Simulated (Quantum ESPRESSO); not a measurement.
# Band extrema and thermoelectric coefficients of CdF2 (invented, CdI2 type), part 4 of 6

Aim: where do the bands of CdF2 (invented, CdI2 type) have their extrema, how heavy are electrons and holes, and what Seebeck coefficient follows?

Quantum ESPRESSO 7.5; DFT PBE, scalar-relativistic, plane waves, GBRV ultrasoft pseudopotentials.

So far, gap on the ground-state mesh (eV): step 2 (a first look on a coarse mesh) 3.17; step 3 (relaxing the structure) 3.25. The relaxed cell has a = 3.547, c = 4.636 Å (conventional setting).

**5. Band mesh and path**

A mesh of 18×18×10 points at fixed density shows where the extrema lie and feeds the interpolation.

File nscf.in:

```
&control
  verbosity = 'high'
   calculation = 'nscf'
   prefix = 'x'
   outdir = './tmp'
   pseudo_dir = './pseudo'
/
&system
  nbnd = 22
   ibrav = 0
   nat = 3
   ntyp = 2
   ecutwfc = 45.0
   ecutrho = 270.0
   occupations = 'fixed'
/
&electrons
  diago_full_acc = .true.
  diago_thr_init = 1.0d-9
   conv_thr = 1.0d-12
   mixing_beta = 0.7
   electron_maxstep = 100
/
ATOMIC_SPECIES
 Cd    112.4140  Cd.upf
 F      18.9984  F.upf
CELL_PARAMETERS angstrom
     3.546731474    0.000000000    0.000000000
    -1.773365737    3.071559557    0.000000000
     0.000000000    0.000000000    4.636120192
ATOMIC_POSITIONS crystal
 Cd     0.000000000   0.000000000   0.000000000
 F      0.333333333   0.666666667   0.216182014
 F      0.666666667   0.333333333   0.783817986
K_POINTS automatic
 18 18 10 0 0 0
```

The run is started by

```
$ OMP_NUM_THREADS=1 mpirun -n 4 pw.x -nk 4 -in nscf.in > nscf.out
```

The log of the run:

```text
[banner, memory and clock lines left out]
Program PWSCF v.7.5

     Atomic positions and unit cell read from directory:
     ./tmp/x.save/

     Message from routine setup:
     using ibrav=0 with symmetry is DISCOURAGED, use correct ibrav instead

     G-vector sticks info

     bravais-lattice index     =            0
     lattice parameter (alat)  =       6.7024  a.u.
     unit-cell volume          =     340.8306 (a.u.)^3
     number of atoms/cell      =            3
     number of atomic types    =            2
     number of electrons       =        26.00
     number of Kohn-Sham states=           22
     kinetic-energy cutoff     =      45.0000  Ry
     charge density cutoff     =     270.0000  Ry
     Exchange-correlation=  SLA  PW   PBX  PBC
                           (   1   4   3   4   0   0   0)

     celldm(1)=   6.702351  celldm(2)=   0.000000  celldm(3)=   0.000000
     celldm(4)=   0.000000  celldm(5)=   0.000000  celldm(6)=   0.000000

     crystal axes: (cart. coord. in units of alat)
               a(1) = (   1.000000   0.000000   0.000000 )
               a(2) = (  -0.500000   0.866025   0.000000 )
               a(3) = (   0.000000   0.000000   1.307153 )

     reciprocal axes: (cart. coord. in units 2 pi/alat)
               b(1) = (  1.000000  0.577350 -0.000000 )
               b(2) = (  0.000000  1.154701  0.000000 )
               b(3) = (  0.000000 -0.000000  0.765021 )

     PseudoPot. # 1 for Cd read from file:
     ./pseudo/Cd.upf
     Pseudo is Ultrasoft + core correction, Zval = 12.0
     Using radial grid of  889 points,  6 beta functions with:
                l(1) =   0
                l(2) =   0
                l(3) =   1
                l(4) =   1
                l(5) =   2
                l(6) =   2
     Q(r) pseudized with  6 coefficients,  rinner =    1.000   1.000   1.000
                                                       1.000   1.000

     PseudoPot. # 2 for F  read from file:
     ./pseudo/F.upf
     Pseudo is Ultrasoft, Zval =  7.0
     Using radial grid of  799 points,  4 beta functions with:
                l(1) =   0
                l(2) =   0
                l(3) =   1
                l(4) =   1
     Q(r) pseudized with  8 coefficients,  rinner =    0.950   0.950   0.950

     atomic species   valence    mass     pseudopotential
     Cd               12.00   112.41400     Cd( 1.00)
     F                 7.00    18.99840     F ( 1.00)

     12 Sym. Ops., with inversion, found

   Cartesian axes

     site n.     atom                  positions (alat units)
         1        Cd     tau(   1) = (   0.0000000   0.0000000   0.0000000  )
         2        F      tau(   2) = (  -0.0000000   0.5773503   0.2825829  )
         3        F      tau(   3) = (   0.5000000   0.2886751   1.0245699  )

   Crystallographic axes

     site n.     atom                  positions (cryst. coord.)
         1        Cd     tau(   1) = (  0.0000000  0.0000000  0.0000000  )
         2        F      tau(   2) = (  0.3333333  0.6666667  0.2161820  )
         3        F      tau(   3) = (  0.6666667  0.3333333  0.7838180  )

     number of k points=   330
                       cart. coord. in units 2pi/alat
        k(    1) = (   0.0000000   0.0000000   0.0000000), wk =   0.0006173
        k(    2) = (   0.0000000   0.0000000   0.0765021), wk =   0.0012346
        k(    3) = (   0.0000000   0.0000000   0.1530043), wk =   0.0012346
        k(    4) = (   0.0000000   0.0000000   0.2295064), wk =   0.0012346
        k(    5) = (   0.0000000   0.0000000   0.3060086), wk =   0.0012346
        k(    6) = (   0.0000000   0.0000000  -0.3825107), wk =   0.0006173
        [...]

                       cryst. coord.
        k(    1) = (   0.0000000   0.0000000   0.0000000), wk =   0.0006173
        k(    2) = (   0.0000000   0.0000000   0.1000000), wk =   0.0012346
        k(    3) = (   0.0000000   0.0000000   0.2000000), wk =   0.0012346
        k(    4) = (   0.0000000   0.0000000   0.3000000), wk =   0.0012346
        k(    5) = (   0.0000000   0.0000000   0.4000000), wk =   0.0012346
        k(    6) = (   0.0000000   0.0000000  -0.5000000), wk =   0.0006173
        [...]

     Dense  grid:    25539 G-vectors     FFT dimensions: (  36,  36,  45)

     Smooth grid:    13867 G-vectors     FFT dimensions: (  30,  30,  40)

     Dynamical RAM for                 wfc:       0.58 MB

     Dynamical RAM for     wfc (w. buffer):       0.58 MB

     Dynamical RAM for           str. fact:       0.78 MB

     Dynamical RAM for           local pot:       0.00 MB

     Dynamical RAM for          nlocal pot:       0.90 MB

     Dynamical RAM for                qrad:       2.64 MB

     Dynamical RAM for          rho,v,vnew:       2.50 MB

     Dynamical RAM for           G-vectors:       1.57 MB

     Dynamical RAM for          h,s,v(r/c):       0.09 MB

     Dynamical RAM for          <psi|beta>:       0.01 MB

     Dynamical RAM for                 psi:       1.17 MB

     Dynamical RAM for                hpsi:       1.17 MB

     Dynamical RAM for                spsi:       1.17 MB

     Dynamical RAM for      wfcinit/wfcrot:       1.18 MB

     Dynamical RAM for           addusdens:      18.61 MB

     The potential is recalculated from file :
     ./tmp/x.save/charge-density

     negative rho (up, down):  2.247E-02 0.000E+00
     Starting wfcs are   17 randomized atomic wfcs +    5 random wfcs

     Band Structure Calculation
     Davidson diagonalization with overlap

     Computing kpt #:     1  of    83 on this pool

     Computing kpt #:     2  of    83 on this pool

     Computing kpt #:     3  of    83 on this pool

     Computing kpt #:     4  of    83 on this pool

     Computing kpt #:     5  of    83 on this pool

     Computing kpt #:     6  of    83 on this pool

     Computing kpt #:     7  of    83 on this pool

     Computing kpt #:     8  of    83 on this pool

     Computing kpt #:     9  of    83 on this pool

     Computing kpt #:    10  of    83 on this pool

     Computing kpt #:    11  of    83 on this pool

     Computing kpt #:    12  of    83 on this pool

     Computing kpt #:    13  of    83 on this pool

     Computing kpt #:    14  of    83 on this pool

     Computing kpt #:    15  of    83 on this pool

     Computing kpt #:    16  of    83 on this pool

[...]
Computing kpt #:    76  of    83 on this pool

     Computing kpt #:    77  of    83 on this pool

     Computing kpt #:    78  of    83 on this pool

     Computing kpt #:    79  of    83 on this pool

     Computing kpt #:    80  of    83 on this pool

     Computing kpt #:    81  of    83 on this pool

     Computing kpt #:    82  of    83 on this pool

     Computing kpt #:    83  of    83 on this pool

     ethr =  1.00E-09,  avg # of iterations = 36.5

     End of band structure calculation

          k = 0.0000 0.0000 0.0000 (  1729 PWs)   bands (ev):

   -18.5715 -18.0641  -3.7800  -3.7800  -3.4345  -2.8040  -2.8040   0.0144
     0.4950   0.4950   1.1298   1.6199   1.6199   4.9344  10.8067  14.5291
    16.5025  16.5025  21.1097  21.5426  22.1369  22.1369

          k = 0.0000 0.0000 0.0765 (  1729 PWs)   bands (ev):

   -18.5664 -18.0695  -3.7794  -3.7794  -3.4240  -2.8046  -2.8046   0.0196
     0.4898   0.4898   1.0691   1.6258   1.6258   5.0405  10.5755  14.8096
    16.5174  16.5174  21.0455  21.7079  21.9883  21.9883

          k = 0.0000 0.0000 0.1530 (  1723 PWs)   bands (ev):

   -18.5524 -18.0843  -3.7778  -3.7778  -3.3962  -2.8060  -2.8060   0.0362
     0.4762   0.4762   0.9145   1.6410   1.6410   5.3277  10.0346  15.5018
    16.5578  16.5578  20.9879  21.6516  21.6516  22.0282

          k = 0.0000 0.0000 0.2295 (  1723 PWs)   bands (ev):

   -18.5338 -18.1038  -3.7758  -3.7758  -3.3608  -2.8077  -2.8077   0.0666
     0.4598   0.4598   0.7257   1.6594   1.6594   5.7194   9.4119  16.3802
    16.6110  16.6110  20.9943  21.2994  21.2994  22.3323

     [... levels at further points cut ...]
          k =-0.2778 0.5453-0.3060 (  1733 PWs)   bands (ev):

   -18.2573 -18.2366  -3.2861  -3.2269  -2.8987  -2.8487  -2.7621  -1.1765
    -0.3050  -0.1730   0.1684   1.4411   1.5235   9.4564  11.7421  12.7051
    13.6599  15.4573  16.2433  21.1019  22.6140  23.4089

     highest occupied, lowest unoccupied level (ev):     1.6794    4.9344

     XML data file, pseudopotentials, collected wavefunctions
```

Wall time 45 s (4 MPI ranks of Arm Neoverse V1, shared host); peak memory 0.08 GiB.

Numbers from this step:

* gap on the band mesh: 3.255 eV

**6. Bands along a path**

Eigenvalues along a path through the zone show the dispersion between the points of the mesh.

A path through the symmetry points, for the eye.

bands.in, as its differences from nscf.in of step 5:

```diff
@@ -2,3 +2,3 @@
   verbosity = 'high'
-   calculation = 'nscf'
+   calculation = 'bands'
    prefix = 'x'
@@ -34,3 +34,12 @@
  F      0.666666667   0.333333333   0.783817986
-K_POINTS automatic
- 18 18 10 0 0 0
+K_POINTS crystal
+ 75
+   0.000000000  0.000000000  0.000000000 1
+   0.062500000  0.000000000  0.000000000 1
+   0.125000000  0.000000000  0.000000000 1
+   0.187500000  0.000000000  0.000000000 1
+   0.250000000  0.000000000  0.000000000 1
+   0.312500000  0.000000000  0.000000000 1
+   0.375000000  0.000000000  0.000000000 1
+   0.437500000  0.000000000  0.000000000 1
+      [... 67 more points cut here ...]
```

The run is started by

```
$ OMP_NUM_THREADS=1 mpirun -n 4 pw.x -nk 4 -in bands.in > bands.out
```

The log of the run:

```text
[banner, memory and clock lines left out]
Program PWSCF v.7.5

     Atomic positions and unit cell read from directory:
     ./tmp/x.save/

     Message from routine setup:
     using ibrav=0 with symmetry is DISCOURAGED, use correct ibrav instead

     G-vector sticks info

     bravais-lattice index     =            0
     lattice parameter (alat)  =       6.7024  a.u.
     unit-cell volume          =     340.8306 (a.u.)^3
     number of atoms/cell      =            3
     number of atomic types    =            2
     number of electrons       =        26.00
     number of Kohn-Sham states=           22
     kinetic-energy cutoff     =      45.0000  Ry
     charge density cutoff     =     270.0000  Ry
     Exchange-correlation=  SLA  PW   PBX  PBC
                           (   1   4   3   4   0   0   0)

     celldm(1)=   6.702351  celldm(2)=   0.000000  celldm(3)=   0.000000
     celldm(4)=   0.000000  celldm(5)=   0.000000  celldm(6)=   0.000000

     crystal axes: (cart. coord. in units of alat)
               a(1) = (   1.000000   0.000000   0.000000 )
               a(2) = (  -0.500000   0.866025   0.000000 )
               a(3) = (   0.000000   0.000000   1.307153 )

     reciprocal axes: (cart. coord. in units 2 pi/alat)
               b(1) = (  1.000000  0.577350 -0.000000 )
               b(2) = (  0.000000  1.154701  0.000000 )
               b(3) = (  0.000000 -0.000000  0.765021 )

     PseudoPot. # 1 for Cd read from file:
     ./pseudo/Cd.upf
     Pseudo is Ultrasoft + core correction, Zval = 12.0
     Using radial grid of  889 points,  6 beta functions with:
                l(1) =   0
                l(2) =   0
                l(3) =   1
                l(4) =   1
                l(5) =   2
                l(6) =   2
     Q(r) pseudized with  6 coefficients,  rinner =    1.000   1.000   1.000
                                                       1.000   1.000

     PseudoPot. # 2 for F  read from file:
     ./pseudo/F.upf
     Pseudo is Ultrasoft, Zval =  7.0
     Using radial grid of  799 points,  4 beta functions with:
                l(1) =   0
                l(2) =   0
                l(3) =   1
                l(4) =   1
     Q(r) pseudized with  8 coefficients,  rinner =    0.950   0.950   0.950

     atomic species   valence    mass     pseudopotential
     Cd               12.00   112.41400     Cd( 1.00)
     F                 7.00    18.99840     F ( 1.00)

     12 Sym. Ops., with inversion, found

   Cartesian axes

     site n.     atom                  positions (alat units)
         1        Cd     tau(   1) = (   0.0000000   0.0000000   0.0000000  )
         2        F      tau(   2) = (  -0.0000000   0.5773503   0.2825829  )
         3        F      tau(   3) = (   0.5000000   0.2886751   1.0245699  )

   Crystallographic axes

     site n.     atom                  positions (cryst. coord.)
         1        Cd     tau(   1) = (  0.0000000  0.0000000  0.0000000  )
         2        F      tau(   2) = (  0.3333333  0.6666667  0.2161820  )
         3        F      tau(   3) = (  0.6666667  0.3333333  0.7838180  )

     number of k points=    75
                       cart. coord. in units 2pi/alat
        k(    1) = (   0.0000000   0.0000000   0.0000000), wk =   0.0266667
        k(    2) = (   0.0625000   0.0360844   0.0000000), wk =   0.0266667
        k(    3) = (   0.1250000   0.0721688   0.0000000), wk =   0.0266667
        k(    4) = (   0.1875000   0.1082532   0.0000000), wk =   0.0266667
        k(    5) = (   0.2500000   0.1443376   0.0000000), wk =   0.0266667
        k(    6) = (   0.3125000   0.1804220   0.0000000), wk =   0.0266667
        [...]

                       cryst. coord.
        k(    1) = (   0.0000000   0.0000000   0.0000000), wk =   0.0266667
        k(    2) = (   0.0625000   0.0000000   0.0000000), wk =   0.0266667
        k(    3) = (   0.1250000   0.0000000   0.0000000), wk =   0.0266667
        k(    4) = (   0.1875000   0.0000000   0.0000000), wk =   0.0266667
        k(    5) = (   0.2500000   0.0000000   0.0000000), wk =   0.0266667
        k(    6) = (   0.3125000  -0.0000000   0.0000000), wk =   0.0266667
        [...]

     Dense  grid:    25539 G-vectors     FFT dimensions: (  36,  36,  45)

     Smooth grid:    13867 G-vectors     FFT dimensions: (  30,  30,  40)

     Dynamical RAM for                 wfc:       0.58 MB

     Dynamical RAM for     wfc (w. buffer):       0.58 MB

     Dynamical RAM for           str. fact:       0.78 MB

     Dynamical RAM for           local pot:       0.00 MB

     Dynamical RAM for          nlocal pot:       0.90 MB

     Dynamical RAM for                qrad:       2.64 MB

     Dynamical RAM for          rho,v,vnew:       2.50 MB

     Dynamical RAM for           G-vectors:       1.57 MB

     Dynamical RAM for          h,s,v(r/c):       0.09 MB

     Dynamical RAM for          <psi|beta>:       0.01 MB

     Dynamical RAM for                 psi:       1.17 MB

     Dynamical RAM for                hpsi:       1.17 MB

     Dynamical RAM for                spsi:       1.17 MB

     Dynamical RAM for      wfcinit/wfcrot:       1.18 MB

     Dynamical RAM for           addusdens:      18.61 MB

     The potential is recalculated from file :
     ./tmp/x.save/charge-density

     negative rho (up, down):  2.247E-02 0.000E+00
     Starting wfcs are   17 randomized atomic wfcs +    5 random wfcs

     Band Structure Calculation
     Davidson diagonalization with overlap

     Computing kpt #:     1  of    19 on this pool

     Computing kpt #:     2  of    19 on this pool

     Computing kpt #:     3  of    19 on this pool

     Computing kpt #:     4  of    19 on this pool

     Computing kpt #:     5  of    19 on this pool

     Computing kpt #:     6  of    19 on this pool

     Computing kpt #:     7  of    19 on this pool

     Computing kpt #:     8  of    19 on this pool

     Computing kpt #:     9  of    19 on this pool

     Computing kpt #:    10  of    19 on this pool

     Computing kpt #:    11  of    19 on this pool

     Computing kpt #:    12  of    19 on this pool

     Computing kpt #:    13  of    19 on this pool

     Computing kpt #:    14  of    19 on this pool

     Computing kpt #:    15  of    19 on this pool

     Computing kpt #:    16  of    19 on this pool

     Computing kpt #:    17  of    19 on this pool

     Computing kpt #:    18  of    19 on this pool

     Computing kpt #:    19  of    19 on this pool

     ethr =  1.00E-09,  avg # of iterations = 35.4

     End of band structure calculation

          k = 0.0000 0.0000 0.0000 (  1729 PWs)   bands (ev):

   -18.5715 -18.0641  -3.7800  -3.7800  -3.4345  -2.8040  -2.8040   0.0144
     0.4950   0.4950   1.1298   1.6199   1.6199   4.9344  10.8067  14.5291
    16.5025  16.5025  21.1097  21.5426  22.1369  22.1369

          k = 0.0625 0.0361 0.0000 (  1733 PWs)   bands (ev):

   -18.5631 -18.0680  -3.7617  -3.7556  -3.4168  -2.8165  -2.8097  -0.0432
     0.4654   0.4792   1.1295   1.5802   1.6141   5.0641  10.9046  14.5201
    16.1747  16.5162  20.6634  21.4566  22.2027  23.0883

          k = 0.1250 0.0722 0.0000 (  1729 PWs)   bands (ev):

   -18.5389 -18.0792  -3.7100  -3.6851  -3.3660  -2.8519  -2.8231  -0.2015
     0.3962   0.4275   1.1152   1.4748   1.6024   5.4261  11.1861  14.4386
    15.5000  16.5525  19.6315  21.8663  22.3927  23.1848

          k = 0.1875 0.1083 0.0000 (  1721 PWs)   bands (ev):

   -18.5016 -18.0969  -3.6347  -3.5789  -3.2874  -2.9029  -2.8345  -0.4100
     0.3023   0.3322   1.0343   1.3715   1.5968   5.9585  11.6182  14.0087
    15.0753  16.5989  18.6886  21.0914  22.4331  22.8534

     [... levels at further points cut ...]
          k = 0.3333 0.5774 0.0000 (  1773 PWs)   bands (ev):

   -18.2472 -18.2472  -3.2243  -3.2243  -2.8542  -2.8542  -2.8300  -1.3960
     0.0076   0.0076   0.2676   1.2266   1.2266   9.2346  12.4476  12.4476
    14.5199  15.9628  17.7632  17.7632  20.3097  20.3097

     XML data file, pseudopotentials, collected wavefunctions
```

It took 11 s on 4 MPI ranks; peak memory 0.09 GiB.

The electronic bands at the labelled points (eV, zero at the Fermi or highest occupied level of the dense run; v1 is the highest filled band, c1 the lowest empty one):

| point | v4 | v3 | v2 | v1 | c1 | c2 |
| --- | --- | --- | --- | --- | --- | --- |
| Γ | -1.18 | -0.55 | -0.06 | -0.06 | 3.25 | 9.13 |
| M | -1.99 | -1.24 | -0.33 | 0.00 | 7.17 | 9.03 |
| K | -1.67 | -1.41 | -0.45 | -0.45 | 7.55 | 10.77 |
| Γ | -1.18 | -0.55 | -0.06 | -0.06 | 3.25 | 9.13 |
| A | -1.24 | -1.19 | 0.00 | 0.00 | 4.59 | 6.98 |
| L | -1.87 | -0.92 | -0.36 | -0.10 | 7.43 | 9.14 |
| H | -1.90 | -1.65 | -0.17 | -0.17 | 7.89 | 9.97 |
| A | -1.24 | -1.19 | 0.00 | 0.00 | 4.59 | 6.98 |
| jump to L | -1.87 | -0.92 | -0.36 | -0.10 | 7.43 | 9.14 |
| M | -1.99 | -1.24 | -0.33 | 0.00 | 7.17 | 9.03 |
| jump to H | -1.90 | -1.65 | -0.17 | -0.17 | 7.89 | 9.97 |
| K | -1.67 | -1.41 | -0.45 | -0.45 | 7.55 | 10.77 |

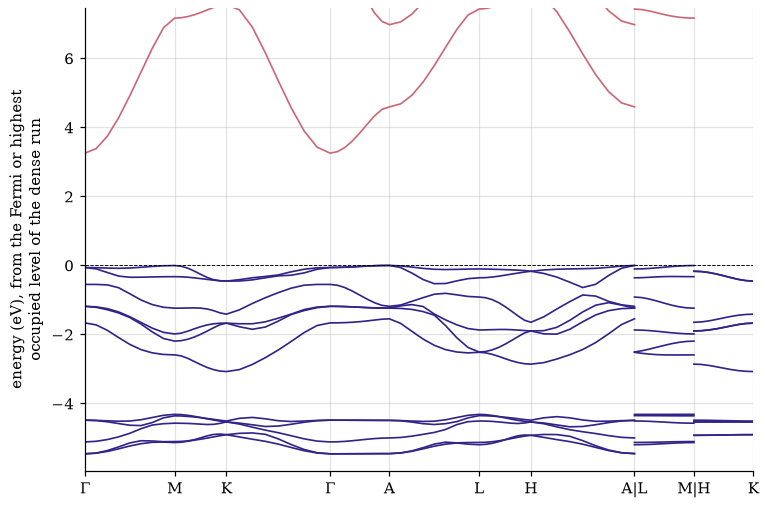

Electronic bands along the path; lines of filled and empty bands in two colours.

The path shows an indirect gap of 3.25 eV (valence top at A, conduction bottom at Γ). The least direct gap is 3.31 eV.

(Part 4 of 6 ends here.)

[Launcher and loader lines and one remark on files are left out of these logs.]

[Logs are printed without paths, hosts, clocks, repeated set-up lines and the standing remarks that a program may print on its own settings, such as how far it seeks lower states.]

[Hosts, paths, dates, database ids (printed as entryN), source tags and the programs' standing remarks are cut or masked in the printed files.]
